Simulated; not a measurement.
# Nd2Hf2F: from a guess to a relaxed structure, part 2 of 3

The task: take a trial cell of Nd2Hf2F to zero force and stress.

DFT PBE, scalar-relativistic, plane waves, PAW; 4f electrons in the core of a trivalent norm-conserving potential. The steps go on from the part before.

## Step 3: Coarse relaxation

input.yaml reads:

```yaml
crystal:
  lattice:
    - [4.86679891, 0.0, 0.0]
    - [-2.43339946, 4.21477149, 0.0]
    - [0.0, 0.0, 5.02413525]
  atoms:
    - { symbol: Nd, position: [0.33333333, 0.66666667, 0.5] }
    - { symbol: Nd, position: [0.66666667, 0.33333333, 0.5] }
    - { symbol: Hf, position: [0.33333333, 0.66666667, 0.0] }
    - { symbol: Hf, position: [0.66666667, 0.33333333, 0.0] }
    - { symbol: F, position: [0.0, 0.0, 0.0] }
basis:
  ecutwfc: 660
kpoints:
  mp_grid: { grid: [6, 6, 4] }
hamiltonian:
  xc: pbe
  pseudopotentials:
    kind: paw
    paw: { Nd: "pseudopotentials/pbe/nc/lanthanide_3plus/Nd.nc.paw" }
scf:
  occupations: { method: gaussian, width: 0.1 }
  lower_state_search: "off"
output:
  forces: true
  stress: true
  eigenvalues: true
relax:
  adjacent_minimum: "off"
  f_tol: 0.04
  max_steps: 70
  cell: { stress_tol: 0.4 }
```

Run with:

```bash
$ dft run input.yaml --threads 1 --pin off --max-ram 2560MiB --backend cpu --events-out ev --progress --plain --runs-dir out
```

Standard output:

```text
Warning: RAYON_NUM_THREADS=1 ignored (pool sized by the plan → 1); use --threads N
Nd: read from a norm-conserving record beside PAW files; such a site has no one-centre terms, and under a hybrid no exact exchange with its core (scaled_semilocal), whatever hamiltonian.pseudopotentials.frozen_core_exchange says
Engine: dft, x86_64-unknown-linux-gnu
Pseudopotentials: kind: paw
Pseudopotential: Nd, nc, valence charge 11, recommended cutoff 653.07327 eV (normal), <dir>
Pseudopotential: Hf, paw, valence charge 26, recommended cutoff 420 eV (normal), Hf.paw
Pseudopotential: F, paw, valence charge 7, recommended cutoff 420 eV (normal), F.paw
Functional definition: PBE
  parameter kappa = 0.804
  parameter beta = 0.06672455060314922
  exchange = pbe_x(kappa = kappa, mu = beta*pi^2/3)
  correlation = pbe_c(beta = beta)
Crystal: 5 atoms, lattice volume = 103.057 Å³
Basis set: ecut = 660 eV, 3975 PW (Γ), exchange–correlation on 90×90×90 points (8 copies of the dense FFT grid, shifted against one another)
Bands: 49, of which v1, the nominal top of the filled ones, is band 41 counted from 1 (40 counted from 0)
Symmetry: 24 space group operations
Space group: P6/mmm (ITA 191), of the structure as read, at distance tolerance 4.7e-5 Å
k-points: 21 of 144
Non-local potential: Nd, projectors of the file, l = 0: 2, l = 1: 2, l = 2: 2, l = 3: 1
Non-local potential: Hf, projectors of the file, l = 0: 3, l = 1: 2, l = 2: 2, l = 3: 3
Non-local potential: F, projectors of the file, l = 0: 2, l = 1: 2, l = 2: 1
PAW form: soft (Blöchl's): semilocal exchange-correlation on the pseudo side does not see the compensation charge
PAW one-centre angular grid: Hf, 590 points (default); XC on 64 Gauss nodes
PAW one-centre angular grid: F, 110 points (default); XC on 64 Gauss nodes
Initial density: superposition of atomic densities (chi_scale 0.1, normalization cell, long waves kept (reshape's long-wave potential 0.05 eV rms))
Initial wavefunctions: pseudopotential atomic-orbital guess
Functional: x = pbe(κ = 0.804, μ = 0.2195149727645171), c = pbe(β = 0.06672455060314922)
SCF iter   1: F=—  HF=-34391.443576 eV  |F-HF|=—  |Δ(HF+E_count)|=         —  Δρ=4.87e-1  dr2=3.95e2  ethr=3.10e-3  ⟨swp⟩=6.3  Hψ=3521  notcnv=0
preconditioner: auto → Kerker (q_TF=auto, 2.621 Å⁻¹)  [metal: Δε(μ)=0.033 eV  Ē_g=13.598 eV  σ=0.100 eV  W_gap=0.18  n_scr=28 (ndim 8)  ℏωp=28.6 eV  f_vac=0.000  D(μ)=6.16/eV (n_scr^D=70)]
SCF iter   2: F=—  HF=-34330.840297 eV  |F-HF|=—  |Δ(HF+E_count)|=    6.06e1  Δρ=2.39e-1  dr2=3.16e1  ethr=3.10e-3  ⟨swp⟩=7.5  Hψ=5233  notcnv=0  defer=42
SCF iter   3: F=—  HF=-34323.257461 eV  |F-HF|=—  |Δ(HF+E_count)|=    7.58e0  Δρ=7.10e-2  dr2=4.94e0  ethr=3.10e-3  ⟨swp⟩=4.6  Hψ=2806  notcnv=0  defer=43
SCF iter   4: F=—  HF=-34322.540547 eV  |F-HF|=—  |Δ(HF+E_count)|=   7.17e-1  Δρ=5.48e-2  dr2=5.33e0  ethr=3.10e-3  ⟨swp⟩=4.2  Hψ=2144  notcnv=0  defer=47
SCF iter   5: F=—  HF=-34321.769701 eV  |F-HF|=—  |Δ(HF+E_count)|=   7.71e-1  Δρ=1.43e-2  dr2=4.36e-1  ethr=3.10e-3  ⟨swp⟩=3.8  Hψ=2115  notcnv=0  defer=45
SCF iter   6: F=—  HF=-34321.631884 eV  |F-HF|=—  |Δ(HF+E_count)|=   1.38e-1  Δρ=1.49e-2  dr2=1.59e-1  ethr=5.38e-4  ⟨swp⟩=3.3  Hψ=1866  notcnv=0  defer=45
SCF iter   7: F=—  HF=-34321.655615 eV  |F-HF|=—  |Δ(HF+E_count)|=   2.37e-2  Δρ=1.92e-2  dr2=2.59e-1  ethr=1.96e-4  ⟨swp⟩=3.2  Hψ=1954  notcnv=0  defer=45
SCF iter   8: F=—  HF=-34321.616256 eV  |F-HF|=—  |Δ(HF+E_count)|=   3.94e-2  Δρ=8.14e-3  dr2=4.73e-2  ethr=1.96e-4  ⟨swp⟩=2.0  Hψ=1898  notcnv=0  defer=45
SCF iter   9: F=—  HF=-34321.608156 eV  |F-HF|=—  |Δ(HF+E_count)|=   8.10e-3  Δρ=2.20e-3  dr2=3.53e-3  ethr=5.84e-5  ⟨swp⟩=2.1  Hψ=1690  notcnv=0  defer=45
SCF iter  10: F=—  HF=-34321.607580 eV  |F-HF|=—  |Δ(HF+E_count)|=   5.76e-4  Δρ=3.69e-4  dr2=1.14e-4  ethr=4.36e-6  ⟨swp⟩=2.0  Hψ=1575  notcnv=0  defer=45
SCF iter  11: F=—  HF=-34321.607560 eV  |F-HF|=—  |Δ(HF+E_count)|=   2.02e-5  Δρ=2.82e-5  dr2=9.71e-7  ethr=1.41e-7  ⟨swp⟩=2.3  Hψ=1642  notcnv=0  defer=45
SCF iter  12: F=—  HF=-34321.607618 eV  |F-HF|=—  |Δ(HF+E_count)|=   5.84e-5  Δρ=1.05e-5  dr2=1.96e-7  ethr=1.20e-9  ⟨swp⟩=2.9  Hψ=1961  notcnv=0  defer=44
SCF iter  13: F=-34321.607618 eV  HF=-34321.607618 eV  |F-HF|=1.28e-8  |Δ(HF+E_count)|=   5.38e-8  Δρ=3.94e-6  dr2=2.88e-8  ethr=1.23e-10  ⟨swp⟩=14.0  Hψ=5276  notcnv=0
SCF 1 converged in 13 iterations: F = -34321.607618 eV  dr2 = 2.88e-8
relax step   1: F+E_penalty+E_count = -34321.60761837 eV  Δ(F+E_penalty+E_count) = +0.000e0 eV  max|allowed force component| = 1.665e-17 eV/Å  Δτ_max = 0.0000 Å  P = +27.678 GPa  Ω = 103.057 Å³  (13 SCF iters, dr2 threshold 1.00e-7 eV, accepted)
Crystal: 5 atoms, lattice volume = 111.888 Å³
Basis set: ecut = 660 eV, 4289 PW (Γ), exchange–correlation on 90×90×90 points (8 copies of the dense FFT grid, shifted against one another)
Initial density: handed on by an earlier stage of this run
Initial wavefunctions: those handed on with the density
iter 1 solved again at ethr=1.33e-3 eV; its pass at ethr=3.10e-3 eV (dr2=1.08e0 eV) is discarded
SCF iter   1: F=—  HF=-34323.490508 eV  |F-HF|=—  |Δ(HF+E_count)|=         —  Δρ=2.47e-2  dr2=1.08e0  ethr=1.33e-3  ⟨swp⟩=1.0  Hψ=5223  notcnv=0
preconditioner: auto → LDOS  [metal: Δε(μ)=0.032 eV  Ē_g=12.542 eV  σ=0.100 eV  W_gap=0.18  n_scr=28 (ndim 8)  ℏωp=27.4 eV  f_vac=0.048  D(μ)=7.76/eV (n_scr^D=82)  β→1.0]
SCF iter   2: F=—  HF=-34323.189240 eV  |F-HF|=—  |Δ(HF+E_count)|=   3.01e-1  Δρ=1.03e-2  dr2=1.21e-1  ethr=1.33e-3  ⟨swp⟩=2.7  Hψ=1902  notcnv=0
SCF iter   3: F=—  HF=-34323.211245 eV  |F-HF|=—  |Δ(HF+E_count)|=   2.20e-2  Δρ=7.19e-3  dr2=6.84e-2  ethr=1.49e-4  ⟨swp⟩=2.0  Hψ=1978  notcnv=0  defer=38
SCF iter   4: F=—  HF=-34323.202609 eV  |F-HF|=—  |Δ(HF+E_count)|=   8.64e-3  Δρ=1.43e-3  dr2=4.93e-3  ethr=8.44e-5  ⟨swp⟩=2.0  Hψ=1706  notcnv=0  defer=38
SCF iter   5: F=—  HF=-34323.202285 eV  |F-HF|=—  |Δ(HF+E_count)|=   3.25e-4  Δρ=7.99e-4  dr2=1.05e-3  ethr=6.09e-6  ⟨swp⟩=2.0  Hψ=2004  notcnv=0  defer=38
SCF iter   6: F=—  HF=-34323.201920 eV  |F-HF|=—  |Δ(HF+E_count)|=   3.65e-4  Δρ=2.28e-4  dr2=1.46e-4  ethr=1.30e-6  ⟨swp⟩=2.0  Hψ=1838  notcnv=0  defer=38
SCF iter   7: F=—  HF=-34323.201987 eV  |F-HF|=—  |Δ(HF+E_count)|=   6.75e-5  Δρ=1.37e-4  dr2=3.20e-5  ethr=1.80e-7  ⟨swp⟩=2.0  Hψ=1110  notcnv=0  defer=38
SCF iter   8: F=—  HF=-34323.201984 eV  |F-HF|=—  |Δ(HF+E_count)|=   3.08e-6  Δρ=4.29e-5  dr2=3.42e-6  ethr=3.95e-8  ⟨swp⟩=2.0  Hψ=1605  notcnv=0  defer=38
SCF iter   9: F=-34323.201984 eV  HF=-34323.201984 eV  |F-HF|=1.64e-9  |Δ(HF+E_count)|=   2.91e-7  Δρ=1.17e-5  dr2=1.23e-7  ethr=6.17e-10  ⟨swp⟩=8.4  Hψ=5261  notcnv=0
SCF 2 converged in 9 iterations: F = -34323.201984 eV  dr2 = 1.23e-7
relax step   2: F+E_penalty+E_count = -34323.20198367 eV  Δ(F+E_penalty+E_count) = -1.594e0 eV  max|allowed force component| = 4.672e-17 eV/Å  Δτ_max = 0.0000 Å  P = +17.194 GPa  Ω = 111.888 Å³  energy of the carried Pulay correction = -2.612e-4 eV  (9 SCF iters, dr2 threshold 5.00e-7 eV, accepted)
Crystal: 5 atoms, lattice volume = 121.317 Å³
Basis set: ecut = 660 eV, 4727 PW (Γ), exchange–correlation on 90×90×90 points (8 copies of the dense FFT grid, shifted against one another)
iter 1 solved again at ethr=1.19e-3 eV; its pass at ethr=3.10e-3 eV (dr2=9.64e-1 eV) is discarded
SCF iter   1: F=—  HF=-34324.448988 eV  |F-HF|=—  |Δ(HF+E_count)|=         —  Δρ=2.25e-2  dr2=9.64e-1  ethr=1.19e-3  ⟨swp⟩=1.0  Hψ=5372  notcnv=0
preconditioner: auto → LDOS  [metal: Δε(μ)=0.027 eV  Ē_g=12.436 eV  σ=0.100 eV  W_gap=0.15  n_scr=28 (ndim 8)  ℏωp=26.3 eV  f_vac=0.049  D(μ)=10.46/eV (n_scr^D=120)  β→1.0]
SCF iter   2: F=—  HF=-34324.173330 eV  |F-HF|=—  |Δ(HF+E_count)|=   2.76e-1  Δρ=1.22e-2  dr2=1.68e-1  ethr=1.19e-3  ⟨swp⟩=2.8  Hψ=1890  notcnv=0
SCF iter   3: F=—  HF=-34324.199841 eV  |F-HF|=—  |Δ(HF+E_count)|=   2.65e-2  Δρ=6.06e-3  dr2=5.37e-2  ethr=2.07e-4  ⟨swp⟩=2.0  Hψ=1978  notcnv=0  defer=36
SCF iter   4: F=—  HF=-34324.197054 eV  |F-HF|=—  |Δ(HF+E_count)|=   2.79e-3  Δρ=2.68e-3  dr2=1.38e-2  ethr=6.64e-5  ⟨swp⟩=2.0  Hψ=1447  notcnv=0  defer=36
SCF iter   5: F=—  HF=-34324.193475 eV  |F-HF|=—  |Δ(HF+E_count)|=   3.58e-3  Δρ=5.88e-4  dr2=8.22e-4  ethr=1.70e-5  ⟨swp⟩=2.0  Hψ=1485  notcnv=0  defer=36
SCF iter   6: F=—  HF=-34324.193395 eV  |F-HF|=—  |Δ(HF+E_count)|=   7.97e-5  Δρ=2.30e-4  dr2=1.14e-4  ethr=1.01e-6  ⟨swp⟩=2.0  Hψ=1584  notcnv=0  defer=36
SCF iter   7: F=—  HF=-34324.193376 eV  |F-HF|=—  |Δ(HF+E_count)|=   1.92e-5  Δρ=8.22e-5  dr2=1.21e-5  ethr=1.41e-7  ⟨swp⟩=2.0  Hψ=1609  notcnv=0  defer=36
SCF iter   8: F=—  HF=-34324.193376 eV  |F-HF|=—  |Δ(HF+E_count)|=   4.68e-8  Δρ=2.54e-5  dr2=1.23e-6  ethr=1.49e-8  ⟨swp⟩=2.0  Hψ=1254  notcnv=0  defer=36
SCF iter   9: F=-34324.193376 eV  HF=-34324.193376 eV  |F-HF|=2.29e-7  |Δ(HF+E_count)|=   9.93e-8  Δρ=1.43e-5  dr2=2.94e-7  ethr=6.17e-10  ⟨swp⟩=10.7  Hψ=5269  notcnv=0
SCF 3 converged in 9 iterations: F = -34324.193376 eV  dr2 = 2.94e-7
relax step   3: F+E_penalty+E_count = -34324.19337559 eV  Δ(F+E_penalty+E_count) = -9.914e-1 eV  max|allowed force component| = 1.897e-17 eV/Å  Δτ_max = 0.0000 Å  P = +9.714 GPa  Ω = 121.317 Å³  energy of the carried Pulay correction = -5.175e-4 eV  (9 SCF iters, dr2 threshold 5.00e-7 eV, accepted)
[... 14 lines left out ...]
relax step   4: F+E_penalty+E_count = -34324.75755447 eV  Δ(F+E_penalty+E_count) = -5.642e-1 eV  max|allowed force component| = 2.174e-17 eV/Å  Δτ_max = 0.0000 Å  P = +3.824 GPa  Ω = 132.613 Å³  energy of the carried Pulay correction = -7.977e-4 eV  (9 SCF iters, dr2 threshold 5.00e-7 eV, accepted)
[... 14 lines left out ...]
relax step   5: F+E_penalty+E_count = -34324.92638254 eV  Δ(F+E_penalty+E_count) = -1.688e-1 eV  max|allowed force component| = 4.186e-17 eV/Å  Δτ_max = 0.0000 Å  P = +0.883 GPa  Ω = 139.222 Å³  energy of the carried Pulay correction = -9.523e-4 eV  (8 SCF iters, dr2 threshold 5.00e-7 eV, accepted)
[... 12 lines left out ...]
relax step   6: F+E_penalty+E_count = -34324.93450979 eV  Δ(F+E_penalty+E_count) = -8.127e-3 eV  max|allowed force component| = 3.701e-17 eV/Å  Δτ_max = 0.0000 Å  P = -0.105 GPa  Ω = 142.011 Å³  energy of the carried Pulay correction = -1.014e-3 eV  (7 SCF iters, dr2 threshold 5.00e-7 eV, accepted)
[... 11 lines left out ...]
relax step   7: F+E_penalty+E_count = -34324.96590007 eV  Δ(F+E_penalty+E_count) = -3.139e-2 eV  max|allowed force component| = 5.274e-17 eV/Å  Δτ_max = 0.0000 Å  P = +0.230 GPa  Ω = 142.011 Å³  stress off target by 5.07e-1 GPa  SCF on the basis re-selected at this cell (its energy is not comparable with the rows above)  (6 SCF iters)
[... 11 lines left out ...]
relax step   8: F+E_penalty+E_count = -34324.96684448 eV  Δ(F+E_penalty+E_count) = -9.444e-4 eV  max|allowed force component| = 6.291e-17 eV/Å  Δτ_max = 0.0000 Å  P = +0.031 GPa  Ω = 142.573 Å³  energy of the carried Pulay correction = -9.132e-6 eV  (6 SCF iters, dr2 threshold 5.00e-7 eV, accepted)
iter 1 solved again at ethr=1.28e-7 eV; its pass at ethr=3.10e-3 eV (dr2=1.04e-4 eV) is discarded
SCF iter   1: F=—  HF=-34324.966859 eV  |F-HF|=—  |Δ(HF+E_count)|=         —  Δρ=1.42e-5  dr2=2.03e-7  ethr=1.28e-7  ⟨swp⟩=4.0  Hψ=6454  notcnv=0
preconditioner: auto → LDOS  [metal: Δε(μ)=0.013 eV  Ē_g=12.176 eV  σ=0.100 eV  W_gap=0.07  n_scr=28 (ndim 8)  ℏωp=24.3 eV  f_vac=0.039  D(μ)=10.04/eV (n_scr^D=108)  β→1.0]
SCF iter   2: F=—  HF=-34324.966853 eV  |F-HF|=—  |Δ(HF+E_count)|=   5.79e-6  Δρ=5.31e-6  dr2=2.83e-8  ethr=2.50e-10  ⟨swp⟩=2.3  Hψ=1902  notcnv=0
SCF iter   3: F=—  HF=-34324.966853 eV  |F-HF|=—  |Δ(HF+E_count)|=   2.56e-8  Δρ=4.09e-6  dr2=4.25e-8  ethr=3.49e-11  ⟨swp⟩=2.0  Hψ=1886  notcnv=0
SCF iter   4: F=-34324.966853 eV  HF=-34324.966853 eV  |F-HF|=6.85e-9  |Δ(HF+E_count)|=   2.73e-8  Δρ=9.59e-7  dr2=1.15e-9  ethr=3.95e-12  ⟨swp⟩=4.9  Hψ=4966  notcnv=0
SCF 9 converged in 4 iterations: F = -34324.966853 eV  dr2 = 1.15e-9
relax step   9: F+E_penalty+E_count = -34324.96685331 eV  Δ(F+E_penalty+E_count) = -8.835e-6 eV  max|allowed force component| = 3.654e-17 eV/Å  Δτ_max = 0.0000 Å  P = +0.030 GPa  Ω = 142.573 Å³  stress off target by 5.27e-2 GPa  SCF on the basis re-selected at this cell (its energy is not comparable with the rows above)  (4 SCF iters)
basis re-selected at this cell: Δ(F+E_penalty+E_count) = -8.835e-6 eV, ΔP = -0.001 GPa vs the last step (what re-selecting the basis moved, of the pressure what is left beyond the Pulay correction that the steps carried, after the strain that the cell walked since its last selection, with what the two solves' SCF thresholds leave and, on support functions, any second-order correction that the steps lacked; it is no measure of the basis error at this ecutwfc). This SCF's stress stands 5.27e-2 GPa from its target on what of the cell is left free (relax.cell.stress_tol is 4.00e-1 GPa) and its largest allowed force component is 3.65e-17 eV/Å (relax.f_tol is 4.00e-2 eV/Å): within both
SCF converged after 4 iterations
Free energy (F): -34324.966853 eV
Harris-Foulkes:  -34324.966853 eV  (|F-HF|=6.85e-9)
Internal energy: -34324.916635 eV  (E = F + TS)
E sigma→0 (E₀):  -34324.941744 eV
Entropy (-TS):   -0.050218 eV (-10.044 meV/atom)
Fermi energy:    10.977885 eV
--- Per-component energies (eV) ---
  E_band       = -536.779736
  E_kinetic    = 1538.126279
  E_local      = -16689.579756  (includes V_loc(G=0)·N_el)
  E_nonlocal   = -2310.327565
  E_hartree    = 7569.750391
  E_xc         = -1187.284221
  E_vxc        = -992.010692  (∫ρ·V_xc dr)
  E_paw        = -14055.453678  (= ΣΔE_a)
  E_vpaw       = 2777.510600  (= ΣTr[D̂ρ^β])
  E_aug_tail   = 0.000295  (compensation charges beyond the density's cutoff)
  E_ewald      = -9190.148382
  E_smearing   = -0.050218  (= −TS)
  E_closure    = 0.000000  (closes the sum)
  Σ components = -34324.966853   (vs F -34324.966853, Δ=0.00e0)
--- Forces (eV/Å), atoms counted from 1 ---
  atom   1  Nd     0.00000000     0.00000000     0.00000000
  atom   2  Nd    -0.00000000    -0.00000000     0.00000000
  atom   3  Hf     0.00000000    -0.00000000     0.00000000
  atom   4  Hf    -0.00000000     0.00000000     0.00000000
  atom   5  F     -0.00000000    -0.00000000     0.00000000
  max |Σ_I F_I| component: 1.39e-17 eV/Å
--- Stress (GPa, compression-positive) ---
        0.019286      -0.000000      -0.000000
       -0.000000       0.019286      -0.000000
        0.000000      -0.000000       0.052693
  P = ⅓ Tr σ = 0.0304 GPa (0.304 kbar)
--- Band table (eV; the first three rows and the last of 21) ---
  k-point 0: bands = ["-51.3432", "-51.2827", "-27.1460", "-26.5985", "-20.1877", "-20.1877", "-20.0062", "-19.8914", "-19.7346", "-19.7346", "-11.0847", "-9.0496", "-9.0496", "-8.1639", "-7.6057", "-7.3383", "-7.3383", "-1.3476", "-1.3399", "-1.3010", "-1.2992", "-1.2992", "-1.2934", "-1.2934", "-1.2813", "-1.2813", "-1.2786", "-1.2773", "-1.2773", "-1.2756", "-1.2736", "6.7414", "6.7414", "6.7958", "7.5259", "9.6788", "9.6788", "9.8911", "10.3991", "10.6043", "11.6919", "11.6919", "12.2639", "12.2639", "12.5364", "12.5364", "13.1173", "13.7388", "13.7388"]
  k-point 1: bands = ["-51.3432", "-51.2827", "-27.1479", "-26.6004", "-20.1876", "-20.1876", "-19.9965", "-19.8831", "-19.7346", "-19.7346", "-11.0849", "-9.0507", "-9.0507", "-8.2099", "-7.6430", "-7.3389", "-7.3389", "-1.3476", "-1.3399", "-1.3039", "-1.2999", "-1.2999", "-1.2934", "-1.2934", "-1.2812", "-1.2812", "-1.2786", "-1.2777", "-1.2777", "-1.2773", "-1.2755", "6.7406", "6.7406", "7.1323", "7.5630", "9.9302", "10.0078", "10.0078", "10.3957", "11.4088", "11.5900", "11.5900", "12.2217", "12.2217", "12.7771", "12.7771", "12.8286", "13.4533", "13.4533"]
  k-point 2: bands = ["-51.3432", "-51.2827", "-27.1497", "-26.6022", "-20.1876", "-20.1876", "-19.9868", "-19.8747", "-19.7346", "-19.7346", "-11.0851", "-9.0518", "-9.0518", "-8.2554", "-7.6801", "-7.3395", "-7.3395", "-1.3476", "-1.3399", "-1.3066", "-1.3006", "-1.3006", "-1.2933", "-1.2933", "-1.2812", "-1.2812", "-1.2808", "-1.2786", "-1.2782", "-1.2782", "-1.2755", "6.7398", "6.7398", "7.3336", "7.8380", "9.5658", "10.6358", "10.6358", "11.1345", "11.1793", "11.1793", "11.9860", "12.2143", "12.2143", "12.8447", "12.8447", "12.9518", "12.9518", "13.3357"]
  k-point 20: bands = ["-51.3131", "-51.3131", "-26.8843", "-26.8843", "-20.2416", "-19.9643", "-19.9643", "-19.9309", "-19.9309", "-19.6793", "-11.0722", "-9.2762", "-8.2004", "-8.2004", "-7.9753", "-7.9753", "-7.0249", "-1.3182", "-1.3182", "-1.3111", "-1.3111", "-1.3031", "-1.3028", "-1.3018", "-1.3018", "-1.2820", "-1.2820", "-1.2788", "-1.2788", "-1.2748", "-1.2713", "6.6338", "6.6338", "7.3971", "9.8510", "9.8612", "9.8612", "10.0343", "10.5786", "10.7282", "10.7282", "10.8545", "12.0542", "12.0542", "12.1026", "12.1026", "13.5225", "13.5225", "13.7022"]
--- Relaxed structure (7 steps of the walk, 7 accepted, 2 SCFs on fresh bases) ---
  F+E_penalty+E_count = -34324.96685331 eV   max|allowed force component| = 3.654e-17 eV/Å   (the final SCF, on the basis selected at the relaxed cell)
  cell:  # Å, volume = 142.5727 Å³
    - [5.192172776841467, 3.0797475015736824e-9, 0.0]
    - [-2.596086391087873, 4.496553524042828, 0.0]
    - [0.0, 0.0, 6.106711251664316]
  atoms:
    - { symbol: Nd, position: [0.3333333333333333, 0.6666666666666666, 0.49999999999999994] }
    - { symbol: Nd, position: [0.6666666666666667, 0.3333333333333333, 0.49999999999999994] }
    - { symbol: Hf, position: [0.3333333333333333, 0.6666666666666666, 0.0] }
    - { symbol: Hf, position: [0.6666666666666667, 0.3333333333333333, 0.0] }
    - { symbol: F, position: [-3.998095682183501e-35, -6.092635360161972e-36, 0.0] }
```

Run time: 2.4 min. Hardware: 1 thread of Intel Xeon at 2.70GHz, shared host; peak memory 0.61 GiB.

The steps of the relaxation:

| step | energy from step 1 (eV/cell) | largest force component (eV/Å) | pressure (GPa) | volume (Å³) |
| --- | --- | --- | --- | --- |
| 1 | 0.0000 | 0.0000 | 27.68 | 103.06 |
| 2 | -1.5944 | 0.0000 | 17.19 | 111.89 |
| 3 | -2.5858 | 0.0000 | 9.71 | 121.32 |
| 4 | -3.1499 | 0.0000 | 3.82 | 132.61 |
| 5 | -3.3188 | 0.0000 | 0.88 | 139.22 |
| 6 | -3.3269 | 0.0000 | -0.11 | 142.01 |
| 7 | -3.3583 | 0.0000 | 0.23 | 142.01 |
| 8 | -3.3592 | 0.0000 | 0.03 | 142.57 |
| 9 | -3.3592 | 0.0000 | 0.03 | 142.57 |

Step 1 is the start. Steps 7, 9 each repeat the geometry before them on a plane-wave basis chosen anew, so the energy can jump there without any move.

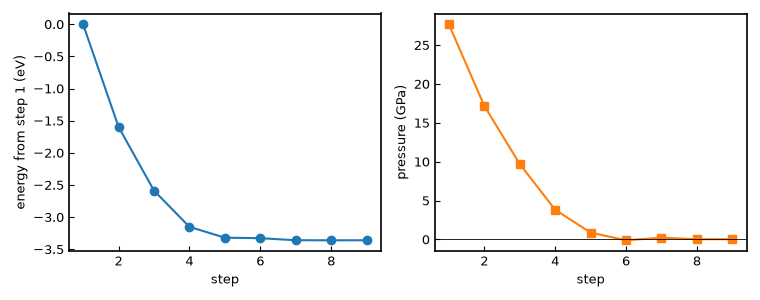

Energy and pressure along the relaxation.

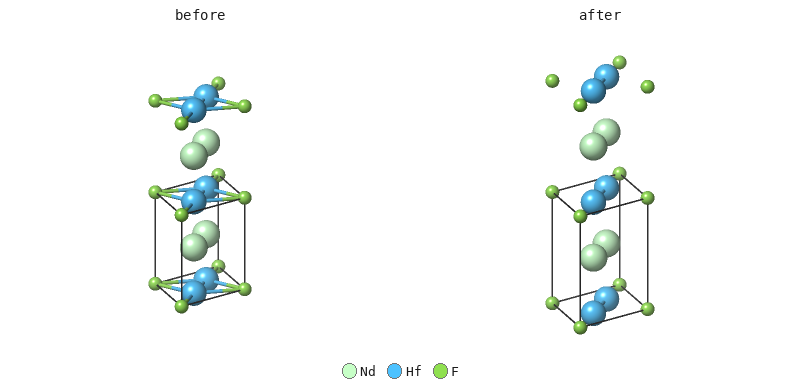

Before and after, at one scale.

|  | before | after | change |
| --- | --- | --- | --- |
| a (Å) | 4.867 | 5.192 | +6.7 % |
| b (Å) | 4.867 | 5.192 | +6.7 % |
| c (Å) | 5.024 | 6.107 | +21.5 % |
| volume (Å³/atom) | 20.61 | 28.51 | +38.3 % |
| shortest distance (Å) | 2.512 | 2.998 | +19.3 % |
| space group (0.01 Å) | P6/mmm | P6/mmm | same |

Forces and stress were held to the start's 24 operations: a distortion of lower symmetry was not tested.

(Part 2 of 3 ends here.)
